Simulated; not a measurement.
# Simulated STM of 2H-MoSSe on Au(111), part 3 of 3

Wanted: filled- and empty-state images of 2H-MoSSe on Au(111).

Plane-wave DFT, PBE-D3(BJ), built-in PAW (the session's first sound run).

So far. Step 2 (Relaxing the slab): The work function of the upper face is 5.25 eV. Step 3 (Band densities for the images): Over the biases and setpoints the corrugation runs from 0.035 to 0.26 Å.

### 4. A changed input

Level of this step: plane-wave DFT, PBE-D3(BJ), built-in PAW; Tersoff-Hamann images.

A run with a changed input: it repeats the earlier run that gave the images with kpoints.mp_grid.grid from [12, 12, 1] to [3, 3, 1]; its output block differs too.

Contents of input.yaml:

```yaml
crystal:
  lattice:
    - [5.6291651246, 0.0, 0.0]
    - [-2.8145825623, 4.875, 0.0]
    - [0.0, 0.0, 30.4598386731]
  atoms:
    - { symbol: Au, position: [0.0, 0.0, 0.2790559757] }
    - { symbol: Au, position: [0.0, 0.5, 0.2790559757] }
    - { symbol: Au, position: [0.5, 0.0, 0.2790559757] }
    - { symbol: Au, position: [0.5, 0.5, 0.2790559757] }
    - { symbol: Au, position: [0.3333333333, 0.1666666667, 0.3563902362] }
    - { symbol: Au, position: [0.3333333333, 0.6666666667, 0.3563902362] }
    - { symbol: Au, position: [0.8333333333, 0.1666666667, 0.3563902362] }
    - { symbol: Au, position: [0.8333333333, 0.6666666667, 0.3563902362] }
    - { symbol: Au, position: [0.1672962442, 0.3335709332, 0.4371086346] }
    - { symbol: Au, position: [0.1666666667, 0.8333333333, 0.4364114436] }
    - { symbol: Au, position: [0.6664290668, 0.333725311, 0.4371086346] }
    - { symbol: Au, position: [0.666274689, 0.8327037558, 0.4371086346] }
    - { symbol: Au, position: [-0.0013466324, -0.0014339556, 0.5189661086] }
    - { symbol: Au, position: [0.0014339556, 0.5000873233, 0.5189661086] }
    - { symbol: Au, position: [0.4999126767, 0.0013466324, 0.5189661086] }
    - { symbol: Au, position: [0.5, 0.5, 0.521068238] }
    - { symbol: Se, position: [0.5, 0.5, 0.6136950681] }
    - { symbol: Se, position: [0.8333333333, 0.1666666667, 0.6133428901] }
    - { symbol: Se, position: [0.1666666667, 0.8333333333, 0.6133668891] }
    - { symbol: Mo, position: [0.5000591174, 0.8338077302, 0.6691747502] }
    - { symbol: Mo, position: [0.8337486128, 0.4999408826, 0.6691747502] }
    - { symbol: Mo, position: [0.1661922698, 0.1662513872, 0.6691747502] }
    - { symbol: S, position: [0.5, 0.5, 0.7190905395] }
    - { symbol: S, position: [0.8333333333, 0.1666666667, 0.7191713573] }
    - { symbol: S, position: [0.1666666667, 0.8333333333, 0.719162453] }
kpoints:
  mp_grid: { grid: [3, 3, 1] }
hamiltonian:
  xc: pbe
  dispersion: d3bj
scf:
  occupations: { method: fermi_dirac, width: 0.05 }
  convergence: { dr2_threshold: 1.0e-09 }
  n_extra_bands: 46
efield:
  axis: 3
  dipole_correction: true
  ramp_position: 0.97
  ramp_width: 0.06
output:
  band_densities: [{ e_range: [-0.4, 0] }, { e_range: [0, 0.4] }]
  write_potential: true
  write_density: true
  volumetric_format: npy
```

Run with:

```bash
dft run input.yaml --threads 4 --pin off --max-ram 12288MiB --backend cpu --events-out ev --progress --plain --runs-dir out
```

Numbers of over 12 decimals in the logs are rounded to 6 here.

What it wrote:

```text
[...]
Crystal: 25 atoms, lattice volume = 835.884 Å³
Basis set: ecut = 420 eV, 16409 PW (Γ)
Bands: 252, of which v1, the nominal top of the filled ones, is band 206 counted from 1 (205 counted from 0)
Symmetry: 3 space group operations
[...]
k-points: 3 of 9 (time reversal used)
[...]
SCF iter   1: F=—  HF=-244387.329745 eV  |F-HF|=—  |Δ(HF+E_count)|=         —  Δρ=4.51e-3  dr2=1.87e0  ethr=1.77e-3  p=-0.097 e·Å  D=-2.11e-2 V/Å  ΔV_dip=0.64 eV  dr2_dipole=1.20e-1  V_vac-E_F(+/−)=5.02/4.38 eV  ⟨swp⟩=7.3  Hψ=3159  notcnv=0  defer=43
[...]
SCF iter  19: F=-244387.266965 eV  HF=-244387.266965 eV  |F-HF|=5.82e-11  |Δ(HF+E_count)|=   1.37e-9  Δρ=2.41e-7  dr2=7.93e-10  ethr=1.00e-12  p=-0.016 e·Å  D=-3.55e-3 V/Å  ΔV_dip=0.11 eV  dr2_dipole=6.04e-11  V_vac-E_F(+/−)=5.35/5.24 eV  ⟨swp⟩=15.0  Hψ=3597  notcnv=0
SCF 1 converged in 19 iterations: F = -244387.266965 eV  dr2 = 7.93e-10
[...]
SCF converged after 19 iterations
Free energy (F): -244387.266965 eV
[...]
Internal energy: -244387.157138 eV  (E = F + TS)
E sigma→0 (E₀):  -244387.212052 eV
Entropy (-TS):   -0.109827 eV (-4.393 meV/atom)
Fermi energy:    6.745318 eV
Dipole field:    D = -0.003545 V/Å  (p = -0.016375 e·Å, saw-weighted, corrected)
Work function:   Φ+ = 5.3450 eV   Φ− = 5.2370 eV
[...]
--- Band table (eV) ---
  k-point 0: bands = [... 202 lower, 6.4920, 6.4920, 6.5394, 7.4941, 7.4941, 7.5957, 7.6021, 7.6021, ... 42 higher]
  k-point 1: bands = [... 202 lower, 5.7272, 5.7973, 6.6136, 6.7494, 6.7604, 7.2070, 7.2825, 7.5803, ... 42 higher]
  k-point 2: bands = [... 202 lower, 5.1418, 5.1427, 5.6634, 5.6659, 5.7509, 7.3681, 7.3700, 7.4033, ... 42 higher]
--- Band densities, each state counted as filled ---
  window                                       electrons  max residual (eV)  cut levels
  e_range: [-0.4, 0]                            2.000000             1.7e-6           0
  e_range: [0, 0.4]                             2.666667             2.0e-6           0
```

The job ended after 48 s (4 threads of Arm Neoverse V1, shared host; peak memory 2.9 GiB).

```tsv
quantity	this run	earlier run	difference
work function, upper face (eV)	5.345	5.247	0.098
dipole along the normal (e·Å)	-0.01638	-0.002150	-0.014
decay constant at -0.4 V (Å⁻¹)	1.229	1.213	0.016
corrugation at -0.4 V, setpoint from 3 Å (Å)	0.1900	0.1736	0.016
decay constant at +0.4 V (Å⁻¹)	1.246	1.252	-0.0063
corrugation at +0.4 V, setpoint from 3 Å (Å)	0.4648	0.2593	0.21
```

What moves beyond 0.01 in its unit (for the dipole 0.5 % and 5e-5 e·Å, for corrugations under 0.1 Å a tenth of their size): dipole along the normal (-0.0142 e·Å), corrugation at +0.4 V, setpoint from 3 Å (+0.205 Å), work function, upper face (+0.0979 eV), corrugation at -0.4 V, setpoint from 3 Å (+0.0164 Å) and decay constant at -0.4 V (+0.0157 Å⁻¹).

The change shows in the results, which are not taken further.

### 5. Varying the input: scf.lower_state_search = "off"

Another changed input: it repeats the earlier run that gave the images with scf.lower_state_search to off; its output block differs too.

Edit input.yaml of step 4 so:

```diff
@@ -32,3 +32,3 @@
 kpoints:
-  mp_grid: { grid: [3, 3, 1] }
+  mp_grid: { grid: [12, 12, 1] }
 hamiltonian:
@@ -40,2 +40,3 @@
   n_extra_bands: 46
+  lower_state_search: "off"
 efield:
```

What it wrote:

```text
[...]
Crystal: 25 atoms, lattice volume = 835.884 Å³
Basis set: ecut = 420 eV, 16409 PW (Γ)
Bands: 252, of which v1, the nominal top of the filled ones, is band 206 counted from 1 (205 counted from 0)
Symmetry: 3 space group operations
[...]
k-points: 26 of 144 (time reversal used)
[...]
SCF iter   1: F=—  HF=-244387.672102 eV  |F-HF|=—  |Δ(HF+E_count)|=         —  Δρ=3.53e-3  dr2=1.37e0  ethr=1.77e-3  p=-0.097 e·Å  D=-2.11e-2 V/Å  ΔV_dip=0.64 eV  dr2_dipole=2.79e-1  V_vac-E_F(+/−)=5.24/4.60 eV  ⟨swp⟩=7.5  Hψ=27128  notcnv=0  defer=524
[...]
SCF iter  14: F=-244387.653646 eV  HF=-244387.653646 eV  |F-HF|=9.31e-10  |Δ(HF+E_count)|=  8.44e-10  Δρ=6.61e-8  dr2=1.42e-10  ethr=1.00e-12  p=-0.002 e·Å  D=-4.62e-4 V/Å  ΔV_dip=0.01 eV  dr2_dipole=2.38e-11  V_vac-E_F(+/−)=5.25/5.23 eV  ⟨swp⟩=1.0  Hψ=14194  notcnv=0
SCF 1 converged in 14 iterations: F = -244387.653646 eV  dr2 = 1.42e-10
[...]
SCF converged after 14 iterations
Free energy (F): -244387.653646 eV
[...]
Internal energy: -244387.589619 eV  (E = F + TS)
E sigma→0 (E₀):  -244387.621632 eV
Entropy (-TS):   -0.064027 eV (-2.561 meV/atom)
Fermi energy:    6.734119 eV
Dipole field:    D = -0.000465 V/Å  (p = -0.002150 e·Å, saw-weighted, corrected)
Work function:   Φ+ = 5.2470 eV   Φ− = 5.2329 eV
[...]
--- Band table (eV; the first three rows and the last of 26) ---
  k-point 0: bands = [... 202 lower, 6.6276, 6.6276, 6.6759, 7.4594, 7.4594, 7.6921, 7.6921, 7.7253, ... 42 higher]
  k-point 1: bands = [... 202 lower, 6.1456, 6.6927, 6.7202, 6.8764, 7.4661, 7.4813, 7.5339, 7.5727, ... 42 higher]
  k-point 2: bands = [... 202 lower, 5.8309, 6.3427, 6.7950, 6.8117, 6.9992, 7.3435, 7.3829, 7.7016, ... 42 higher]
  k-point 25: bands = [... 202 lower, 5.0493, 5.0505, 5.7675, 5.7680, 5.8420, 7.4466, 7.4470, 7.4711, ... 42 higher]
--- Band densities, each state counted as filled ---
  window                                       electrons  max residual (eV)  cut levels
  e_range: [-0.4, 0]                            1.958333             1.7e-6           0
  e_range: [0, 0.4]                             2.416667             8.2e-6           0
```

Run time: 6.8 min. Hardware: 4 threads; peak memory 7.8 GiB.

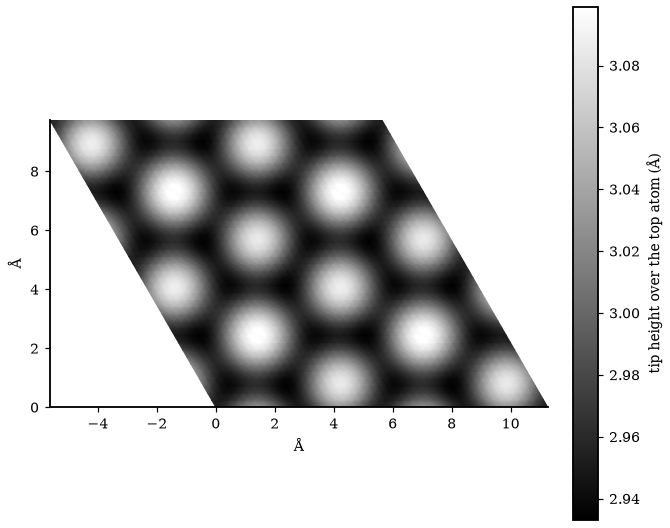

Tip height over the top atom over a1 and a2. Constant current at the density 2.686e-06 e/Å^3, sample bias -0.4 V. The cell is repeated, with its origin at the lower left corner.

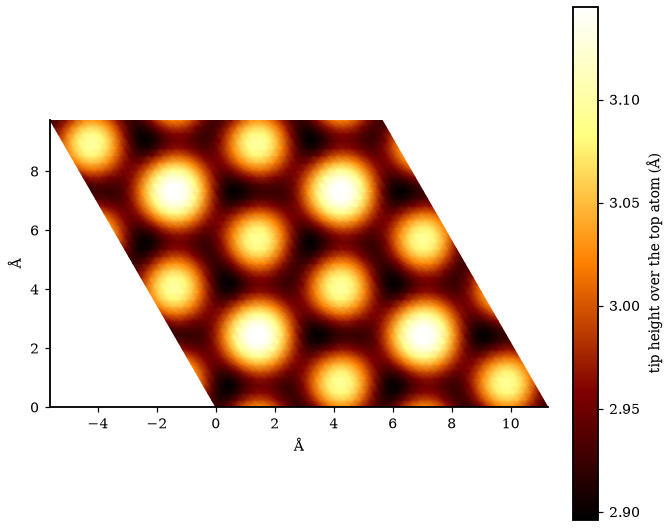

Tip height over the top atom over a1 and a2. Constant current at the density 4.928e-06 e/Å^3, sample bias +0.4 V. The cell is repeated, with its origin at the lower left corner.

```tsv
quantity	this run	earlier run	difference
work function, upper face (eV)	5.247	5.247	-2.2e-11
dipole along the normal (e·Å)	-0.002150	-0.002150	6.5e-12
decay constant at -0.4 V (Å⁻¹)	1.213	1.213	-2.9e-10
corrugation at -0.4 V, setpoint from 3 Å (Å)	0.1736	0.1736	1.6e-11
decay constant at +0.4 V (Å⁻¹)	1.252	1.252	9.9e-11
corrugation at +0.4 V, setpoint from 3 Å (Å)	0.2593	0.2593	-6.1e-12
```

Nothing in the table moves by 0.01 in its unit (for the dipole 0.5 % and 5e-5 e·Å).

### 6. Outcome

```
work function                                                          : 5.25 eV
filled states, sample bias -0.05 V, setpoint the mean density at 3 Å   : corrugation 0.15 Å, highest over S
filled states, sample bias -0.05 V, setpoint the mean density at 4.5 Å : corrugation 0.035 Å, highest over S
filled states, sample bias -0.4 V, setpoint the mean density at 3 Å    : corrugation 0.17 Å, highest over S
filled states, sample bias -0.4 V, setpoint the mean density at 4.5 Å  : corrugation 0.044 Å, highest over S
filled states, sample bias -1.2 V, setpoint the mean density at 3 Å    : corrugation 0.23 Å, highest over S
filled states, sample bias -1.2 V, setpoint the mean density at 4.5 Å  : corrugation 0.048 Å, highest over S
empty states, sample bias +0.05 V, setpoint the mean density at 3 Å    : corrugation 0.25 Å, highest over S
empty states, sample bias +0.05 V, setpoint the mean density at 4.5 Å  : corrugation 0.089 Å, highest over S
empty states, sample bias +0.4 V, setpoint the mean density at 3 Å     : corrugation 0.26 Å, highest over S
empty states, sample bias +0.4 V, setpoint the mean density at 4.5 Å   : corrugation 0.094 Å, highest over S
empty states, sample bias +1.2 V, setpoint the mean density at 3 Å     : corrugation 0.21 Å, highest over S
empty states, sample bias +1.2 V, setpoint the mean density at 4.5 Å   : corrugation 0.053 Å, highest over S
```

In words: The bright spots lie over S in the filled states and over S in the empty states, with corrugations from 0.035 to 0.26 Å. Between 3 and 5 Å the density falls as exp(−2κz) with κ from 1.19 to 1.27 Å⁻¹, so the current drops by a factor of 11 to 13 per ångström. Windows of 0.1 eV or less hold few states of the mesh, so their images are sensitive to sampling. The Tersoff-Hamann model takes an s-wave tip and leaves out forces between tip and sample. The metal is strained in the plane to fit the layer, and one registry was run. Spin-orbit coupling is left out, which matters for the bands of elements this heavy.

[Logs are printed without paths, hosts, clocks, repeated set-up lines and the standing remarks that a program may print on its own settings, such as how far it seeks lower states.]

[Hosts, paths, dates, database ids (printed as entryN), source tags and the programs' standing remarks are cut or masked in the printed files.]
